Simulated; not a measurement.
**Gap series from Fe(110) / 4.75 Å vacuum / Fe(110)**

Wanted: the decay constant and apparent barrier from a series of gaps about Fe(110) / 4.75 Å vacuum / Fe(110).

Calculated with an electronic-structure code; plane-wave DFT, PBEsol, PAW files, collinear spin; density and current solved under bias between two reservoirs (Landauer), atoms on ideal sites; PAW set soft_1.

## (1) The starting structure

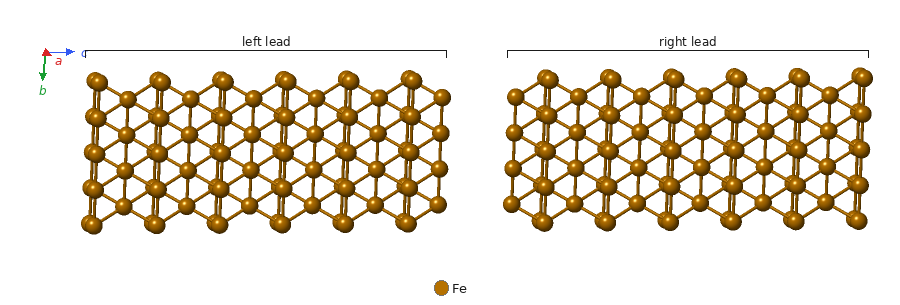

The starting structure, seen from the side, with the c axis across the page (iron orange). 1×4×1 cells are drawn. Some periodic images of atoms are drawn too.

The cell holds 24 atoms: 24 Fe. Cell: a = 2.482 Å, b = 2.482 Å, c = 63.342 Å, α = 90.0°, β = 90.0°, γ = 109.5°. It derives from Fe. Regions: left lead, 12 atoms (12 Fe); right lead, 12 atoms (12 Fe). Vacuum lies along c.

## (2) The sweep at 4.75 Å

The density is solved on a 8×8 mesh with one point along the slab's normal, since vacuum closes the cell; the transmission takes a finer 18×18 mesh, because tunnelling weighs small parts of the zone. The current is taken at 300 K, and the energy step of 0.036 eV resolves that Fermi function; the density is filled with the wider smearing of 0.1 eV, which the coarser mesh needs. The outer part of each lead acts as a reservoir.

 

Contents of input.yaml:

```yaml
crystal:
  lattice:
    - [1.43325, -2.0269215883, 0.0]
    - [1.43325, 2.0269215883, 0.0]
    - [0.0, 0.0, 63.342274942]
  atoms:
    - { symbol: Fe, position: [0.0, 0.0, 0.1105107135], spin: 3.0 }
    - { symbol: Fe, position: [0.5, 0.5, 0.1425102208], spin: 3.0 }
    - { symbol: Fe, position: [0.0, 0.0, 0.1745097281], spin: 3.0 }
    - { symbol: Fe, position: [0.5, 0.5, 0.2065092354], spin: 3.0 }
    - { symbol: Fe, position: [0.0, 0.0, 0.2385087427], spin: 3.0 }
    - { symbol: Fe, position: [0.5, 0.5, 0.2705082499], spin: 3.0 }
    - { symbol: Fe, position: [0.0, 0.0, 0.3025077572], spin: 3.0 }
    - { symbol: Fe, position: [0.5, 0.5, 0.3345072645], spin: 3.0 }
    - { symbol: Fe, position: [0.0, 0.0, 0.3665067718], spin: 3.0 }
    - { symbol: Fe, position: [0.5, 0.5, 0.3985062791], spin: 3.0 }
    - { symbol: Fe, position: [0.0, 0.0, 0.4305057863], spin: 3.0 }
    - { symbol: Fe, position: [0.5, 0.5, 0.4625052936], spin: 3.0 }
    - { symbol: Fe, position: [0.5, 0.5, 0.5374947064], spin: 3.0 }
    - { symbol: Fe, position: [0.0, 0.0, 0.5694942137], spin: 3.0 }
    - { symbol: Fe, position: [0.5, 0.5, 0.6014937209], spin: 3.0 }
    - { symbol: Fe, position: [0.0, 0.0, 0.6334932282], spin: 3.0 }
    - { symbol: Fe, position: [0.5, 0.5, 0.6654927355], spin: 3.0 }
    - { symbol: Fe, position: [0.0, 0.0, 0.6974922428], spin: 3.0 }
    - { symbol: Fe, position: [0.5, 0.5, 0.7294917501], spin: 3.0 }
    - { symbol: Fe, position: [0.0, 0.0, 0.7614912573], spin: 3.0 }
    - { symbol: Fe, position: [0.5, 0.5, 0.7934907646], spin: 3.0 }
    - { symbol: Fe, position: [0.0, 0.0, 0.8254902719], spin: 3.0 }
    - { symbol: Fe, position: [0.5, 0.5, 0.8574897792], spin: 3.0 }
    - { symbol: Fe, position: [0.0, 0.0, 0.8894892865], spin: 3.0 }
magnetization:
  spin_polarized: true
kpoints:
  mp_grid: { grid: [8, 8, 1] }
hamiltonian:
  xc: pbesol
  pseudopotentials: { kind: paw, paw: { folder: soft_1 }, xc_functional: pbe }
scf:
  occupations: { method: fermi_dirac, width: 0.1 }
  max_iter: 80
output:
  current_voltage:
    leads: [[5, 7], [17, 19]]
    bias: [0.6]
    kmesh: [18, 18]
    de: 0.036
    electrode_ends: [11, 12]
  write_potential: true
  write_density: true
  volumetric_format: npy
  elf: true
```

On the command line:

```bash
$ dft run input.yaml --threads 4 --pin off --max-ram 15360MiB --backend cpu --events-out ev --progress --plain --runs-dir out
```

Numbers of over 12 decimals in the logs are rounded to 6 here.

The program printed:

```text
Engine: dft, x86_64-unknown-linux-gnu
Pseudopotentials: kind: paw
Pseudopotential: Fe, paw, valence charge 16, recommended cutoff 420 eV (normal), soft_1/Fe.paw
Functional definition: PBEsol
  exchange = pbesol_x
  correlation = pbesol_c
Crystal: 24 atoms, lattice volume = 368.029 Å³
Basis set: ecut = 420 eV, 7161 PW (Γ)
Bands: 274, of which v1, the nominal top of the filled ones, is band 192 counted from 1 (191 counted from 0)
Symmetry: 8 space group operations
Space group: Cmmm (ITA 65), of the structure as read, at distance tolerance 7.2e-5 Å
Magnetic group: BNS 65.481 (UNI 579), of the structure as read, at distance tolerance 7.2e-5 Å
k-points: 21 of 64
Non-local potential: Fe, projectors of the file, l = 0: 3, l = 1: 2, l = 2: 3, l = 3: 1
PAW form: soft (Blöchl's): semilocal exchange-correlation on the pseudo side does not see the compensation charge
PAW frozen core: Fe, regenerated for the run's functional, and the local potential with it (the file was generated under x = pbe(κ = 0.804, μ = 0.219515), c = pbe(β = 0.066725))
PAW one-centre angular grid: Fe, 590 points (default); XC on 64 Gauss nodes
Initial density: superposition of atomic densities (neutral atoms: chi_scale 0, normalization atom)
Starting moments: Σ|m| = 72 μB on 24 of 24 sites
Initial wavefunctions: pseudopotential atomic-orbital guess
Functional: x = pbesol(κ = 0.804, μ = 0.123457), c = pbesol(β = 0.046)
SCF iter   1: F=—  HF=-106769.671287 eV  |F-HF|=—  |Δ(HF+E_count)|=         —  Δρ=9.01e-2 (↑9.01e-2 ↓4.62e-2)  dr2=7.99e1  dr2_m=8.40e0  M=55.711 μB ∫|m|=56.441 μB  β_m=0.30  ethr=3.10e-3  ⟨swp⟩=6.7  Hψ=45380  notcnv=0  defer=848
Mixer restart at iter 1: flushing history
preconditioner: auto → LDOS  [metal: Δε(μ)=0.002 eV  Ē_g=7.846 eV  σ=0.100 eV  W_gap=0.00  n_scr=98 (ndim 8)  ℏωp=26.8 eV  f_vac=0.203  D(μ)=30.00/eV (n_scr^D=386)]
spin=Collinear: LDOS preconditioning applied to the charge; magnetization (m = ρ↑ − ρ↓) channel mixes plain (no charge-response kernel on spin).
SCF iter   2: F=—  HF=-106754.289249 eV  |F-HF|=—  |Δ(HF+E_count)|=    1.54e1  Δρ=2.25e-2 (↑1.44e-2 ↓2.25e-2)  dr2=9.53e0  dr2_m=8.58e-1  M=59.555 μB ∫|m|=60.817 μB  β_m=0.31  ethr=3.10e-3  ⟨swp⟩=3.5  Hψ=23134  notcnv=0  defer=1497
SCF iter   3: F=—  HF=-106760.264772 eV  |F-HF|=—  |Δ(HF+E_count)|=    5.98e0  Δρ=1.56e-2 (↑1.19e-2 ↓1.56e-2)  dr2=7.26e-1  dr2_m=5.72e-1  M=58.040 μB ∫|m|=59.569 μB  β_m=0.41  ethr=2.48e-3  ⟨swp⟩=2.8  Hψ=15385  notcnv=0  defer=1502
SCF iter   4: F=—  HF=-106765.220698 eV  |F-HF|=—  |Δ(HF+E_count)|=    4.96e0  Δρ=8.82e-3 (↑6.45e-3 ↓8.82e-3)  dr2=5.75e-1  dr2_m=1.66e-1  M=57.122 μB ∫|m|=59.076 μB  β_m=0.70  ethr=1.89e-4  ⟨swp⟩=3.6  Hψ=25112  notcnv=0  defer=1512
SCF iter   5: F=—  HF=-106767.366482 eV  |F-HF|=—  |Δ(HF+E_count)|=    2.15e0  Δρ=5.12e-3 (↑5.12e-3 ↓3.10e-3)  dr2=2.04e-1  dr2_m=2.06e-2  M=56.682 μB ∫|m|=58.992 μB  β_m=0.58  ethr=1.50e-4  ⟨swp⟩=2.0  Hψ=17735  notcnv=0  defer=1531
SCF iter   6: F=—  HF=-106767.482842 eV  |F-HF|=—  |Δ(HF+E_count)|=   1.16e-1  Δρ=1.43e-3 (↑1.43e-3 ↓9.18e-4)  dr2=8.44e-2  dr2_m=8.99e-4  M=56.501 μB ∫|m|=58.910 μB  β_m=0.60  ethr=5.31e-5  ⟨swp⟩=2.0  Hψ=19964  notcnv=0  defer=1542
SCF iter   7: F=—  HF=-106767.488856 eV  |F-HF|=—  |Δ(HF+E_count)|=   6.01e-3  Δρ=7.91e-4 (↑7.91e-4 ↓4.60e-4)  dr2=2.85e-2  dr2_m=2.91e-4  M=56.439 μB ∫|m|=58.869 μB  β_m=0.58  ethr=2.20e-5  ⟨swp⟩=1.7  Hψ=12369  notcnv=0  defer=1542
SCF iter   8: F=—  HF=-106767.486566 eV  |F-HF|=—  |Δ(HF+E_count)|=   2.29e-3  Δρ=7.18e-4 (↑7.18e-4 ↓2.46e-4)  dr2=2.03e-3  dr2_m=4.25e-4  M=56.349 μB ∫|m|=58.794 μB  β_m=0.52  ethr=7.42e-6  ⟨swp⟩=2.0  Hψ=14477  notcnv=0  defer=1542
SCF iter   9: F=—  HF=-106767.487017 eV  |F-HF|=—  |Δ(HF+E_count)|=   4.51e-4  Δρ=1.92e-4 (↑1.92e-4 ↓1.26e-4)  dr2=2.48e-4  dr2_m=5.99e-5  M=56.362 μB ∫|m|=58.800 μB  β_m=0.63  ethr=5.29e-7  ⟨swp⟩=3.0  Hψ=18108  notcnv=0  defer=1542
SCF iter  10: F=—  HF=-106767.487361 eV  |F-HF|=—  |Δ(HF+E_count)|=   3.43e-4  Δρ=1.91e-4 (↑1.91e-4 ↓5.97e-5)  dr2=1.68e-4  dr2_m=2.66e-5  M=56.361 μB ∫|m|=58.795 μB  β_m=0.53  ethr=6.47e-8  ⟨swp⟩=2.6  Hψ=17949  notcnv=0  defer=1542
SCF iter  11: F=—  HF=-106767.487383 eV  |F-HF|=—  |Δ(HF+E_count)|=   2.20e-5  Δρ=9.95e-5 (↑9.95e-5 ↓3.95e-5)  dr2=5.48e-5  dr2_m=5.70e-6  M=56.372 μB ∫|m|=58.804 μB  β_m=0.44  ethr=4.37e-8  ⟨swp⟩=2.1  Hψ=18136  notcnv=0  defer=1542
SCF iter  12: F=—  HF=-106767.487367 eV  |F-HF|=—  |Δ(HF+E_count)|=   1.55e-5  Δρ=2.71e-5 (↑2.71e-5 ↓1.36e-5)  dr2=7.66e-6  dr2_m=5.08e-7  M=56.366 μB ∫|m|=58.798 μB  β_m=0.46  ethr=1.43e-8  ⟨swp⟩=2.5  Hψ=16649  notcnv=0  defer=1542
SCF iter  13: F=—  HF=-106767.487371 eV  |F-HF|=—  |Δ(HF+E_count)|=   3.85e-6  Δρ=7.46e-6 (↑7.46e-6 ↓4.87e-6)  dr2=1.56e-6  dr2_m=6.99e-8  M=56.368 μB ∫|m|=58.799 μB  β_m=0.62  ethr=1.99e-9  ⟨swp⟩=2.3  Hψ=16472  notcnv=0  defer=1542
SCF iter  14: F=—  HF=-106767.487371 eV  |F-HF|=—  |Δ(HF+E_count)|=   2.72e-7  Δρ=4.59e-6 (↑4.59e-6 ↓3.00e-6)  dr2=3.71e-7  dr2_m=2.71e-8  M=56.368 μB ∫|m|=58.799 μB  β_m=0.71  ethr=4.06e-10  ⟨swp⟩=2.0  Hψ=15070  notcnv=0  defer=1542
SCF iter  15: F=—  HF=-106767.487372 eV  |F-HF|=—  |Δ(HF+E_count)|=   8.31e-8  Δρ=3.93e-6 (↑3.93e-6 ↓1.76e-6)  dr2=1.28e-7  dr2_m=1.17e-8  M=56.368 μB ∫|m|=58.799 μB  β_m=0.59  ethr=9.66e-11  ⟨swp⟩=2.2  Hψ=16867  notcnv=0  defer=1542
SCF iter  16: F=—  HF=-106767.487372 eV  |F-HF|=—  |Δ(HF+E_count)|=   1.05e-8  Δρ=2.05e-6 (↑2.05e-6 ↓1.72e-6)  dr2=3.02e-7  dr2_m=1.75e-9  M=56.368 μB ∫|m|=58.799 μB  β_m=0.55  ethr=3.32e-11  ⟨swp⟩=2.3  Hψ=17519  notcnv=0  defer=1542
SCF iter  17: F=-106767.487371 eV  HF=-106767.487372 eV  |F-HF|=2.45e-8  |Δ(HF+E_count)|=  3.49e-10  Δρ=9.93e-7 (↑9.93e-7 ↓7.35e-7)  dr2=2.58e-8  dr2_m=3.64e-10  M=56.368 μB ∫|m|=58.799 μB  ethr=2.60e-11  ⟨swp⟩=11.9  Hψ=55605  notcnv=0
SCF 1 converged in 17 iterations: F = -106767.487371 eV  dr2 = 2.58e-8
  greatest PAW one-centre occupation: 1.001 electrons in one spin orbital (limit 2), on the Fe atom at site 12 (counted from 0), in its partial waves of l = 1
bias +0 V, iteration  1: dr2 1.95e-1 eV, mean Fermi level 12.3804 eV
bias +0 V, iteration  2: dr2 9.80e-2 eV, mean Fermi level 12.3831 eV
bias +0 V, iteration  3: dr2 2.76e-3 eV, mean Fermi level 12.3787 eV
bias +0 V, iteration  4: dr2 9.37e-4 eV, mean Fermi level 12.3833 eV
bias +0 V, iteration  5: dr2 2.44e-4 eV, mean Fermi level 12.3825 eV
bias +0 V, iteration  6: dr2 1.85e-4 eV, mean Fermi level 12.3836 eV
bias +0 V, iteration  7: dr2 1.59e-5 eV, mean Fermi level 12.3829 eV
bias +0 V, iteration  8: dr2 8.89e-6 eV, mean Fermi level 12.3835 eV
bias +0 V, iteration  9: dr2 5.57e-6 eV, mean Fermi level 12.3834 eV
bias +0 V, iteration 10: dr2 5.51e-6 eV, mean Fermi level 12.3834 eV
bias +0 V, iteration 11: dr2 3.17e-6 eV, mean Fermi level 12.3834 eV
bias +0 V, iteration 12: dr2 2.24e-7 eV, mean Fermi level 12.3834 eV
bias +0 V, iteration 13: dr2 1.08e-7 eV, mean Fermi level 12.3834 eV
bias +0 V, iteration 14: dr2 7.94e-8 eV, mean Fermi level 12.3834 eV
bias +0.6 V, iteration  1: dr2 1.29e3 eV, mean Fermi level 12.4460 eV
bias +0.6 V, iteration  2: dr2 4.57e2 eV, mean Fermi level 12.3908 eV
bias +0.6 V, iteration  3: dr2 8.02e0 eV, mean Fermi level 12.4161 eV
bias +0.6 V, iteration  4: dr2 9.99e-1 eV, mean Fermi level 12.3611 eV
bias +0.6 V, iteration  5: dr2 8.80e-1 eV, mean Fermi level 12.3901 eV
bias +0.6 V, iteration  6: dr2 6.35e-1 eV, mean Fermi level 12.3773 eV
bias +0.6 V, iteration  7: dr2 3.73e-1 eV, mean Fermi level 12.3874 eV
bias +0.6 V, iteration  8: dr2 4.53e-2 eV, mean Fermi level 12.3850 eV
bias +0.6 V, iteration  9: dr2 1.31e-2 eV, mean Fermi level 12.3855 eV
bias +0.6 V, iteration 10: dr2 3.77e-3 eV, mean Fermi level 12.3850 eV
bias +0.6 V, iteration 11: dr2 7.87e-3 eV, mean Fermi level 12.3858 eV
bias +0.6 V, iteration 12: dr2 1.42e-3 eV, mean Fermi level 12.3854 eV
bias +0.6 V, iteration 13: dr2 2.19e-4 eV, mean Fermi level 12.3847 eV
bias +0.6 V, iteration 14: dr2 8.75e-5 eV, mean Fermi level 12.3850 eV
bias +0.6 V, iteration 15: dr2 2.11e-5 eV, mean Fermi level 12.3852 eV
bias +0.6 V, iteration 16: dr2 2.98e-6 eV, mean Fermi level 12.3851 eV
bias +0.6 V, iteration 17: dr2 2.81e-6 eV, mean Fermi level 12.3851 eV
bias +0.6 V, iteration 18: dr2 4.16e-7 eV, mean Fermi level 12.3851 eV
bias +0.6 V, iteration 19: dr2 4.96e-7 eV, mean Fermi level 12.3851 eV
bias +0.6 V, iteration 20: dr2 1.41e-7 eV, mean Fermi level 12.3851 eV
bias +0.6 V, iteration 21: dr2 1.31e-8 eV, mean Fermi level 12.3851 eV
transmission: 606 of 6006 steps passed
transmission: 1202 of 6006 steps passed
[...]
transmission: 6006 of 6006 steps passed
WARN: The output density's exchange-correlation potential varies sharply where the density is thin. Do not read a vacuum level from v_tot or v_xc, or from such a field of the output density. On a cell that repeats whose density bears no net charge and no dipole along the vacuum's axis use v_es (v_loc + v_h of the components); under efield.dipole_correction with no amplitude use v_es + v_field, which holds any externa [...]
SCF converged after 17 iterations
Magnetization: 56.3680 μB (220.1840 up, 163.8160 down)
Absolute magnetization: 58.8010 μB (∫|ρ↑−ρ↓|, with the PAW one-centre terms)
Spin contamination: 0.9225 ħ² per cell (⟨S²⟩ above its minimum at these occupations)
Per-site moments (μB) at R_I (Å): [(2.641710, 1.024016), (2.407164, 1.024016), (2.310408, 1.024016), (2.291512, 1.024016), (2.293379, 1.024015), (2.300143, 1.024015), (2.299194, 1.024016), (2.293241, 1.024016), (2.291150, 1.024016), (2.309716, 1.024015), (2.408004, 1.024015), (2.660188, 1.024016), (2.660188, 1.024016), (2.408004, 1.024015), (2.309716, 1.024015), (2.291150, 1.024016), (2.293241, 1.024016), (2.299194, 1.024016), (2.300143, 1.024015), (2.293379, 1.024015), (2.291512, 1.024016), (2.310408, 1.024016), (2.407164, 1.024016), (2.641710, 1.024016)]
Free energy (F): -106767.487371 eV
Harris-Foulkes:  -106767.487372 eV  (|F-HF|=2.45e-8)
Internal energy: -106766.597707 eV  (E = F + TS)
E sigma→0 (E₀):  -106767.042539 eV
Entropy (-TS):   -0.889665 eV (-37.069 meV/atom)
Fermi energy:    12.376656 eV
--- Per-component energies (eV) ---
  E_band       = -7376.028949
  E_kinetic    = 7903.923366
  E_local      = -771331.155286  (includes V_loc(G=0)·N_el)
  E_nonlocal   = 6995.666812
  E_hartree    = 380109.522222
  E_xc         = -2622.682358
  E_vxc        = -3382.129903  (∫ρ·V_xc dr)
  E_paw        = -32419.118013  (= ΣΔE_a)
  E_vpaw       = -7781.456839  (= ΣTr[D̂ρ^β])
  E_aug_tail   = -0.024531  (compensation charges beyond the density's cutoff)
  E_ewald      = 304592.969233
  E_core_change = 4.300848  (= ΣΔE_core)
  E_smearing   = -0.889665  (= −TS)
  E_closure    = -0.000000  (closes the sum)
  Σ components = -106767.487371   (vs F -106767.487371, Δ=0.00e0)
--- Band table (eV; the first three rows and the last of 42) ---
  k-point 0 ↑: bands = [... 188 lower, 11.2521, 11.2526, 11.2585, 11.2588, 11.2680, 11.2719, 11.2755, 11.2755, ... 78 higher]
  k-point 1 ↑: bands = [... 188 lower, 11.1307, 11.1343, 11.1753, 11.1804, 11.1806, 11.1851, 11.1873, 11.1909, ... 78 higher]
  k-point 2 ↑: bands = [... 188 lower, 11.1763, 11.1817, 11.2152, 11.2152, 11.2181, 11.2382, 11.2525, 11.2564, ... 78 higher]
  k-point 20 ↓: bands = [... 188 lower, 14.5501, 14.5572, 14.6718, 14.6721, 14.6978, 14.7003, 14.7090, 14.7190, ... 78 higher]
--- Current–voltage curve ---
  leads      : [5, 7] from 7.00 to 29.30 and [17, 19] from 34.05 to 56.34 Å, reservoirs outside 21.19 and 42.15
  electrodes : end at 29.30 and 34.05 Å
  density    : 288 bands, filled at a thermal energy of 1.000e-1 eV; current at 300 K
  bias (V)   current (A)   every other point   every other energy   edges, levels   drop (V)   electrons moved   misfit (meV)   iterations
        +0      0.0000e0            0.0000e0             0.0000e0        0.0000e0     +0.000            0.00e0           43.9   14
      +0.6     3.0274e-6           3.0911e-6            3.0337e-6       3.4412e-8     +0.568           5.21e-3           54.3   21
  At 0 V the conductance is 6.8184e-6 S, 1.1735e14 S/m².
```

Run time: 14 min. Hardware: 4 threads of Intel Xeon 6975P-C (Granite Rapids), shared host; peak memory 6.9 GiB.

Numbers from this step:

```yaml
free_energy: -106767.4874 eV
energy_at_zero_smearing: -106767.0425 eV
fermi_energy: 12.38 eV
magnetization: 56.37 μB
absolute_magnetization: 58.80 μB
conductance_at_0_v: 1.17e14 S/m²
conductance_at_0_v_per_cell: 0.08800 G₀
current_at_0p6_v: 3.03e-6 A
voltage_drop_at_0p6_v: 0.5675 V
cell_area: 5.810 Å²
i_v_at_the_lowest_positive_bias_per_cell: 0.06512 G₀
```

Cell area 5.810 Å². Table of current through one cell by bias:

```tsv
bias (V)	I (μA)	current ampere up (μA)	current_ampere down (μA)
0.000	0	0	0
0.600	3.03	2.37	0.662
```

Curves for up to five of the biases; the window between the two Fermi levels is ±V/2. Transmission per spin, zone mean, spin up against energy, zero at the mean Fermi level; read off at these points:

```tsv
energy (eV)	0 V	0.6 V
-0.576	-	0.0684
-0.504	-	0.0703
-0.396	-	0.0858
-0.324	-	0.0867
-0.252	0.0980	0.0893
-0.216	0.0977	0.0868
-0.144	0.0971	0.0954
-0.036	0.105	0.102
0.000	0.105	0.102
0.036	0.106	0.104
0.144	0.111	0.108
0.216	0.114	0.109
0.324	-	0.116
0.396	-	0.120
0.504	-	0.125
0.576	-	0.130
```

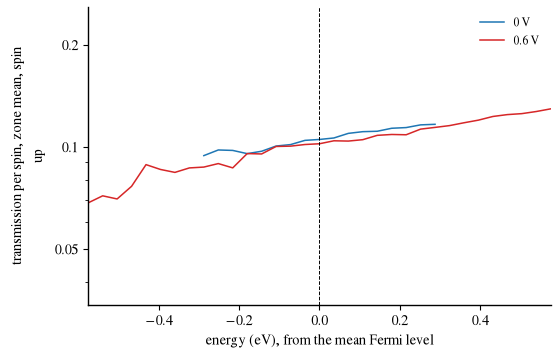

Transmission per spin, zone mean, spin up, plotted against energy.

Curves for up to five of the biases; the window between the two Fermi levels is ±V/2. Transmission per spin, zone mean, spin down against energy, zero at the mean Fermi level; read off at these points:

```tsv
energy (eV)	0 V	0.6 V
-0.576	-	0.0530
-0.504	-	0.0295
-0.432	-	0.0273
-0.360	-	0.0248
-0.288	0.109	0.0414
-0.252	0.109	0.0447
-0.180	0.0492	0.0381
-0.108	0.0592	0.0301
-0.036	0.0578	0.0421
0.000	0.0667	0.0353
0.036	0.0890	0.0340
0.072	0.0915	0.0241
0.108	0.0714	0.0145
0.180	0.0441	0.00910
0.252	0.0596	0.0109
0.288	0.0827	0.0226
0.360	-	0.0275
0.432	-	0.0267
0.504	-	0.0424
0.576	-	0.0848
```

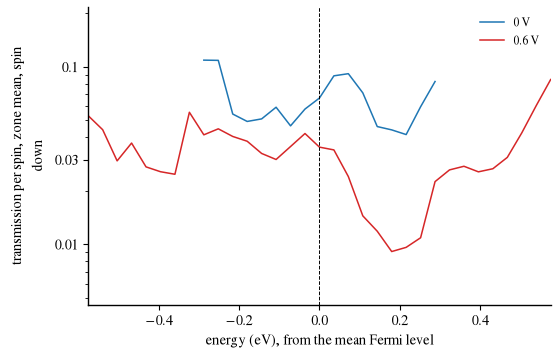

Transmission per spin, zone mean, spin down, plotted against energy.

Open channels of the leads at 0 V, zone mean against energy, zero at the Fermi level:

```tsv
energy (eV)	channels left up	channels_left down	channels right up	channels_right down
-0.288	1.38	0.929	1.38	0.929
-0.252	1.45	0.796	1.45	0.796
-0.216	1.45	0.698	1.45	0.698
-0.180	1.43	0.698	1.43	0.698
-0.144	1.40	0.660	1.40	0.660
-0.108	1.44	0.586	1.44	0.586
-0.072	1.36	0.586	1.36	0.586
-0.036	1.25	0.549	1.25	0.549
0.000	1.24	0.574	1.24	0.574
0.036	1.19	0.549	1.19	0.549
0.072	1.14	0.519	1.14	0.519
0.108	1.06	0.475	1.06	0.475
0.144	0.948	0.481	0.948	0.481
0.180	0.840	0.506	0.840	0.506
0.216	0.707	0.556	0.707	0.556
0.252	0.719	0.599	0.719	0.599
0.288	0.682	0.580	0.682	0.580
```

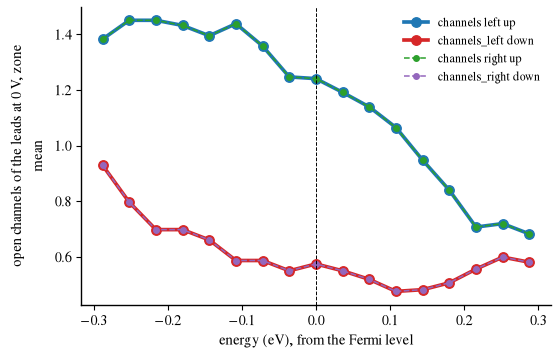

Open channels of the leads at 0 V, zone mean, plotted against energy.

Table of Hartree potential energy less that at 0 V, planar mean, 0.6 V by z:

```tsv
z (Å)	Hartree potential energy less that at 0 V, planar mean, 0.6 V (eV)
0.0	0.00175
2.5	0.147
5.0	0.283
7.5	0.302
10.0	0.301
12.5	0.299
15.0	0.298
17.5	0.289
20.0	0.280
22.5	0.278
25.0	0.280
27.5	0.276
30.0	0.261
32.5	-0.145
35.0	-0.256
37.5	-0.277
40.0	-0.289
42.5	-0.289
45.0	-0.286
47.5	-0.290
50.0	-0.295
52.5	-0.298
55.0	-0.299
57.5	-0.302
60.0	-0.192
62.5	-0.0473
```

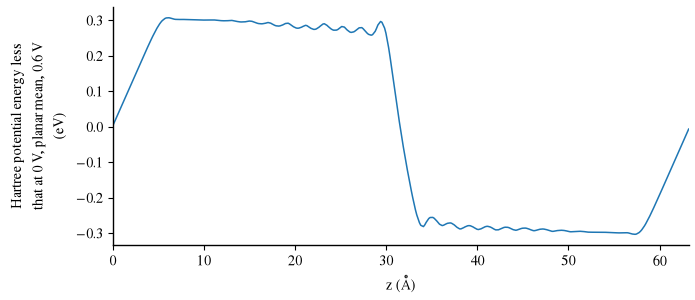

Hartree potential energy less that at 0 V, planar mean, 0.6 V, plotted against z.

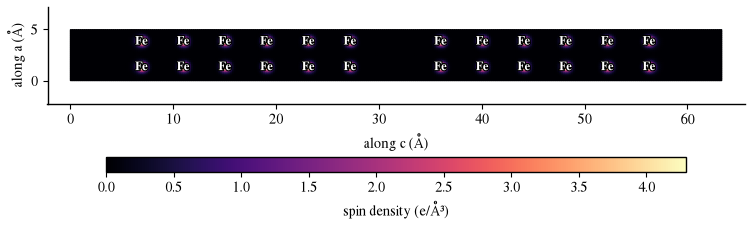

Spin density in the ca plane at fractional y = 0.000, with atoms of Fe within 0.2 Å of it. The map starts off the cell's origin, so that atoms lie inside it.

(Continued in part 2 of 2.)

[Logs are printed without paths, hosts, clocks, repeated set-up lines and the standing remarks that a program may print on its own settings, such as how far it seeks lower states.]

[Hosts, paths, dates, database ids (printed as entryN), source tags and the programs' standing remarks are cut or masked in the printed files.]
